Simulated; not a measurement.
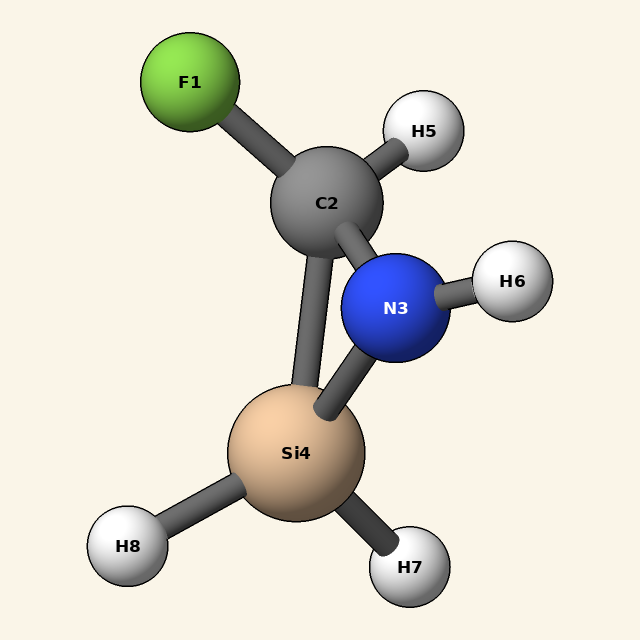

The questions are on Mulliken charges. The computed structure is the end point of a PBE0-D4/def2-TZVP optimisation. Level of theory: RKS ωB97M-V/def2-TZVPP.

List the Mulliken charges.

```tsv
atom	value (e)
F1	−0.23
C2	0.07
N3	−0.31
Si4	0.30
H5	0.10
H6	0.11
H7	−0.03
H8	−0.02
```

Mulliken values depend strongly on the basis set and can even reverse the polarity of a bond.

Time and hardware: the wB97M-V/def2-TZVPP single point behind this (8 atoms in its input) took 11 s (wall time) on 2 threads of Arm Neoverse V1. The host was shared, and the program was a development build.
